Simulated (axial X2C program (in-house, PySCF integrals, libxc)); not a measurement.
**All-electron X2C curves of SnFe**

What are the state, bond length, wavenumber and bond energy of SnFe, and what does spin–orbit coupling change?

Computed with an in-house X2C program for linear molecules on PySCF integrals. Level: all-electron X2C, Sn dyall-cv3z, Fe dyall-cv3z.

All values are calculated.

### 1 Set-up

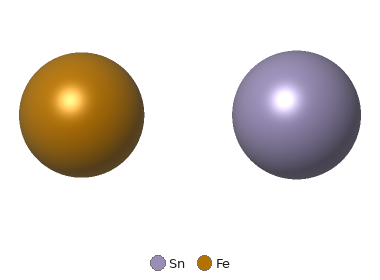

The two atoms at 2.560 Å (tin purple, iron orange).

task.json reads:

```json
{
 "zs": [
  50,
  26
 ],
 "q": 0,
 "bas": [
  "dyall-cv3z",
  "dyall-cv3z"
 ],
 "levels": [
  "PBE0",
  "HF",
  "TPSSh"
 ],
 "cc": true,
 "r0": 2.56,
 "thr": -1.0,
 "nmax": 90,
 "npts": 10,
 "nst": 2,
 "ntry": 6
}
```

Keys: zs atomic numbers; q charge; bas basis sets; levels methods (HF also brings MP2); cc coupled cluster on or off; r0 starting distance in Å; thr threshold in hartree for freezing inner shells (an s shell follows its p shell); nmax most natural virtual spinors; npts points asked for on the curve; nst determinants followed; ntry starts of the search.

Command:

```console
$ python so2c.py task.json out
```

Spin-free means the one-electron spin-free X2C Hamiltonian; two-component (2c) means X2C with spin–orbit coupling and atomic mean-field two-electron Coulomb and Gaunt terms. Basis: Sn dyall-cv3z contracted to [11s12p9d4f1g], Fe dyall-cv3z contracted to [9s10p6d3f2g]; Gaussian nuclei, density fitting. Masses: Sn 119.902 u, Fe 55.935 u.

Notation: σ, π±, δ± give the projection m of an orbital's angular momentum (0, ±1, ±2), α and β its spin, Λ and M_S the sums; ω is the projection of a spinor's total angular momentum and Ω the sum. Logs are in hartree.

The results follow Hamiltonian by Hamiltonian and level by level.

### 2 State search with PBE0

Determinants are compared with PBE0 at 2.560 Å.

Spin-free determinants:

| ΔE (eV) | state | open shells |
| --- | --- | --- |
| 0.00 | M_S = 3, Λ = 2 | beyond closed shells: σα, 2 × π+α, 2 × π-α, δ+α, δ+β, δ-α |
| 0.05 | M_S = 2, Λ = 3 | beyond closed shells: 2 × π+α, π-α, δ+α, δ+β, δ-α |
| 0.05 | M_S = 2, Λ = 1 | beyond closed shells: π+α, 2 × π-α, δ+α, δ+β, δ-α |
| 0.14 | M_S = 3, Λ = 0 | beyond closed shells: 2 × σα, π+α, π-α, δ+α, δ-α |
| 0.68 | M_S = 3, Λ = 3 | beyond closed shells: 2 × σα, 2 × π+α, π+β, 2 × π-α, δ+α, δ+β, δ-α |
| 0.79 | M_S = 3, Λ = 3 | beyond closed shells: 2 × σα, 2 × π+α, π-α, δ+α, δ+β, δ-α |
| 0.79 | M_S = 3, Λ = 1 | beyond closed shells: 2 × σα, π+α, 2 × π-α, δ+α, δ+β, δ-α |

Two-component determinants:

```json
{"ΔE (eV)": "0.00", "state": "Ω = 2", "open shells": "excess of +ω over −ω: 2 × ω = 1/2, ω = -3/2, ω = 5/2"}
{"ΔE (eV)": "0.09", "state": "Ω = 1", "open shells": "excess of +ω over −ω: ω = -3/2, ω = 5/2"}
{"ΔE (eV)": "0.15", "state": "Ω = 0", "open shells": "excess of +ω over −ω: ω = -1/2, 2 × ω = 3/2, ω = -5/2"}
{"ΔE (eV)": "0.32", "state": "Ω = 3", "open shells": "excess of +ω over −ω: ω = 1/2, ω = 5/2"}
{"ΔE (eV)": "0.62", "state": "Ω = 3", "open shells": "excess of +ω over −ω: 2 × ω = -1/2, ω = 3/2, ω = 5/2"}
{"ΔE (eV)": "0.75", "state": "Ω = 5", "open shells": "excess of +ω over −ω: ω = -1/2, 2 × ω = 3/2, ω = 5/2"}
{"ΔE (eV)": "0.76", "state": "Ω = 1", "open shells": "excess of +ω over −ω: 2 × ω = 1/2"}
```

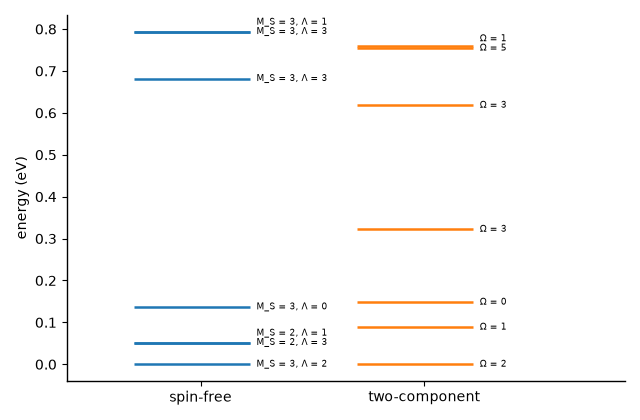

The determinants found, each set from its own lowest.

### 3 PBE0, spin-free

State followed: M_S = 3, Λ = 2 (beyond closed shells: σα, 2 × π+α, 2 × π-α, δ+α, δ+β, δ-α). The scan is laid around 2.580 Å, a first estimate of the minimum, and this SCF restarts from the orbitals of the search.

The SCF at the reference distance of 2.580 Å:

```text
spin-free X2C-1e  PBE0
basis functions 237  fitting functions 1248  grid points 5803
iter        total energy     max residual
   1      -7448.551093097     2.33e+00
   2      -7448.664112424     1.02e-02
   3      -7448.664165637     7.81e-03
   4      -7448.664169880     7.92e-04
   5      -7448.664178611     2.21e-03
   6      -7448.664179799     3.24e-04
   7      -7448.664180291     5.47e-04
   8      -7448.664180804     5.79e-05
   9      -7448.664180986     8.40e-05
  10      -7448.664180997     1.51e-05
  11      -7448.664181002     1.63e-05
converged
one-electron -10782.60558801  Coulomb 3289.70038614  exact exchange -54.71686796  xc functional -167.68179110  nuclear repulsion 266.63967992
```

Along the bond, energies from the lowest point:

```
R (Å)  E (eV)  μ (D)  HOMO (eV)  LUMO (eV)  iterations
2.425  0.2172   2.88      -4.89      -3.16          25
2.503  0.0959   2.93      -4.84      -3.16          21
2.580  0.0281   2.96      -4.80      -3.16          11
2.670  0.0000   3.00      -4.75      -3.16          23
2.761  0.0115   3.01      -4.71      -3.17          17
2.877  0.0648   3.02      -4.67      -3.18          18
```

Dipoles are positive if Fe is the positive end.

Outer orbitals at the reference distance:

```tsv
symmetry	occupied	ε (eV)	atomic character
σα	yes	-27.68	100% Sn d
π-α	yes	-27.66	100% Sn d
π+α	yes	-27.66	100% Sn d
σβ	yes	-27.65	100% Sn d
δ-α	yes	-27.64	100% Sn d
δ+α	yes	-27.64	100% Sn d
π+β	yes	-27.56	100% Sn d
π-β	yes	-27.56	100% Sn d
δ+β	yes	-27.45	100% Sn d
δ-β	yes	-27.45	100% Sn d
σα	yes	-12.43	60% Sn s, 20% Fe d, 10% Fe s
π+α	yes	-11.15	99% Fe d
π-α	yes	-11.15	99% Fe d
σβ	yes	-10.93	70% Sn s, 11% Fe s, 10% Fe p
σα	yes	-10.60	82% Fe d, 12% Sn s, 4% Fe s
δ-α	yes	-10.07	100% Fe d
δ+α	yes	-10.07	100% Fe d
δ+β	yes	-6.81	100% Fe d
σα	yes	-6.77	50% Fe s, 36% Sn p, 8% Sn s
σβ	yes	-6.05	39% Sn p, 30% Fe d, 17% Fe s
π+α	yes	-4.80	77% Sn p, 19% Fe p, 4% Fe d
π-α	yes	-4.80	77% Sn p, 19% Fe p, 4% Fe d
σβ	no	-3.16	56% Fe d, 33% Fe s, 9% Sn p
σα	no	-2.65	43% Fe p, 36% Sn p, 17% Fe s
π+β	no	-2.54	54% Fe d, 38% Sn p, 6% Fe p
π-β	no	-2.45	48% Fe d, 44% Sn p, 7% Fe p
```

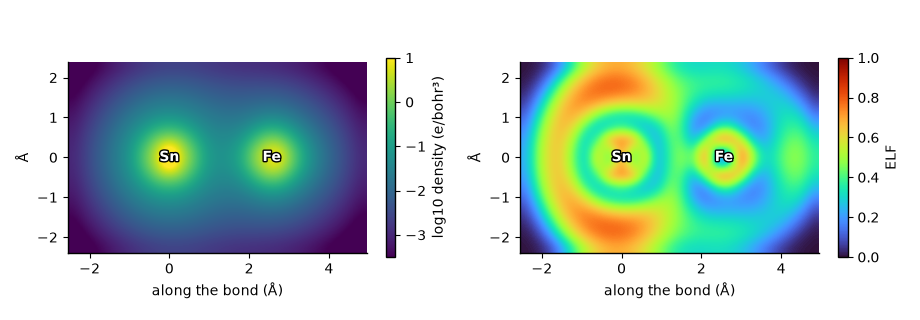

PBE0 fields in a plane through the axis, from a grid of 0.3 Å; Sn lies at z = 0 and Fe at z = 2.580 Å; the ELF is damped to zero where the density is low.

No constants are quoted: too few points lie around the minimum for a second fit to confirm the first.

### 4 HF, spin-free

Output at 2.580 Å:

```text
spin-free X2C-1e  HF
basis functions 237  fitting functions 1248  grid points 5803
iter        total energy     max residual
   1      -7445.132993771     3.31e-01
   2      -7445.177247641     1.82e-02
   3      -7445.190602667     6.22e-02
   4      -7445.197733120     6.44e-02
   5      -7445.201747421     2.19e-02
   6      -7445.204215462     1.73e-02
   7      -7445.205088087     1.61e-02
   8      -7445.206351034     4.14e-03
   9      -7445.206807410     2.80e-03
  10      -7445.206981638     2.61e-03
  11      -7445.206997211     6.40e-04
  12      -7445.207003616     4.65e-04
  13      -7445.207005237     3.58e-04
  14      -7445.207005812     4.68e-05
  15      -7445.207005865     2.85e-05
  16      -7445.207005874     1.78e-05
  17      -7445.207005875     2.85e-06
converged
one-electron -10780.51572110  Coulomb 3287.73940358  exact exchange -219.07036828  xc functional 0.00000000  nuclear repulsion 266.63967992
```

No constants are quoted: the lowest point is the long end of the scan.

### 5 TPSSh, spin-free

The SCF at the reference distance of 2.580 Å:

```text
spin-free X2C-1e  TPSSh
basis functions 237  fitting functions 1248  grid points 5803
iter        total energy     max residual
   1      -7448.982919266     2.08e-01
   2      -7448.985782230     7.30e-03
   3      -7448.986689176     1.02e-01
   4      -7448.987544396     5.15e-02
   5      -7448.987738832     2.25e-02
   6      -7448.987789851     2.19e-02
   7      -7448.987875169     7.63e-03
   8      -7448.987881258     1.11e-03
   9      -7448.987883395     1.78e-03
  10      -7448.987883978     3.82e-04
  11      -7448.987884010     3.00e-05
  12      -7448.987884012     3.17e-05
  13      -7448.987884012     3.50e-06
converged
one-electron -10782.79608655  Coulomb 3289.88434314  exact exchange -21.88304381  xc functional -200.83277672  nuclear repulsion 266.63967992
```

Re = 2.637 Å, ωe = 191.0 cm⁻¹, ωexe = 0.802 cm⁻¹, Be = 0.06356 cm⁻¹, De = 0.910 eV, μ = 2.92 D.

### 6 Correlated methods, spin-free

Correlated methods: 12 electrons correlated (frozen shells, counted by type: Sn 4 s, 3 p, 2 d; Fe 3 s, 2 p), 312 virtual spinors in MP2, 90 natural virtuals in coupled cluster.

Output of the correlated part at 2.580 Å:

```text
correlated 12  virtual 312  natural virtual 90  E(MP2) -0.236276101  MP2 remainder -0.023154207
iter   CCSD correlation   residual
   1     -0.225682261   1.45e-01
   2     -0.236203663   8.11e-02
   3     -0.239613268   4.84e-02
   4     -0.242002715   3.02e-02
   5     -0.242766364   1.31e-02
   6     -0.242909958   6.52e-03
   7     -0.243046271   3.85e-03
   8     -0.243106326   2.07e-03
   9     -0.243126608   1.01e-03
  10     -0.243138794   4.61e-04
  11     -0.243140562   2.25e-04
  12     -0.243144299   1.03e-04
  13     -0.243145012   5.36e-05
  14     -0.243145990   2.83e-05
  15     -0.243146570   1.65e-05
  16     -0.243147007   9.51e-06
  17     -0.243147287   5.08e-06
  18     -0.243147411   3.01e-06
  19     -0.243147488   1.93e-06
  20     -0.243147522   1.21e-06
  21     -0.243147532   7.13e-07
(T) -0.010397507  T1 0.0816  D1 0.2060  max T2 0.150
```

T1 in the output is the amplitude norm over the root of the electron number; divide by √2 for the Lee–Taylor value.

MP2: No constants are quoted: the reference is strongly spin-contaminated.

CCSD: No constants are quoted: the lowest point is the long end of the scan.

CCSD(T): No constants are quoted: too few points lie around the minimum for a second fit to confirm the first.

### 7 A higher determinant, spin-free

State: M_S = 2, Λ = 3 (beyond closed shells: 2 × π+α, π-α, δ+α, δ+β, δ-α).

Output at the reference distance:

```text
spin-free X2C-1e  PBE0
basis functions 237  fitting functions 1248  grid points 5803
iter        total energy     max residual
   1      -7448.545703801     2.02e+00
   2      -7448.662099126     7.31e-03
   3      -7448.662168953     6.31e-03
   4      -7448.662178275     6.79e-04
   5      -7448.662186571     1.22e-03
   6      -7448.662187340     1.94e-04
   7      -7448.662187470     1.37e-04
   8      -7448.662187541     6.36e-05
   9      -7448.662187574     5.69e-05
  10      -7448.662187578     5.78e-06
converged
one-electron -10784.26966746  Coulomb 3291.38740608  exact exchange -54.71057811  xc functional -167.70902802  nuclear repulsion 266.63967992
```

```
R (Å)  E above the lowest PBE0 point (eV)
2.425                               0.253
2.503                               0.141
2.580                               0.082
2.670                               0.065
2.761                               0.088
2.877                               0.157
```

Re = 2.660 Å, ωe = 190.2 cm⁻¹, ωexe = 0.607 cm⁻¹, Be = 0.06249 cm⁻¹, μ = 1.13 D.

### 8 The spin-free curves together

Energy (eV) of the followed determinant, spin-free, from each level's lowest point:

```
R (Å)   PBE0     HF  MP2 (spin-contaminated)   CCSD  CCSD(T)  TPSSh
2.425  0.217  0.598                    0.352  0.403    0.393  0.151
2.503  0.096  0.371                    0.188  0.227    0.219  0.053
2.580  0.028  0.212                    0.084  0.113    0.106  0.006
2.670  0.000  0.094                    0.021  0.035    0.031  0.000
2.761  0.012  0.029                    0.000  0.002    0.000  0.030
2.877  0.065  0.000                    0.012  0.000    0.003  0.105
```

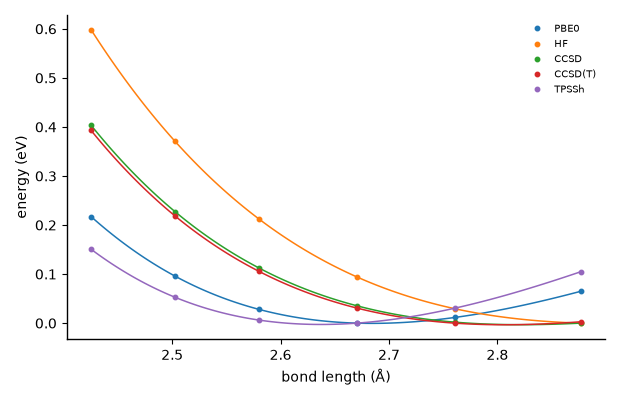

Curves of the followed state, spin-free, each from its own lowest point. Left out: MP2.

[end of part 1 of 2]

Cost: 13 timed runs behind this (inputs of 2 atoms) took 5.3 to 73 s of wall time each (median 13 s), on one thread of Arm Neoverse V1. The hosts were shared, so the times are rough.
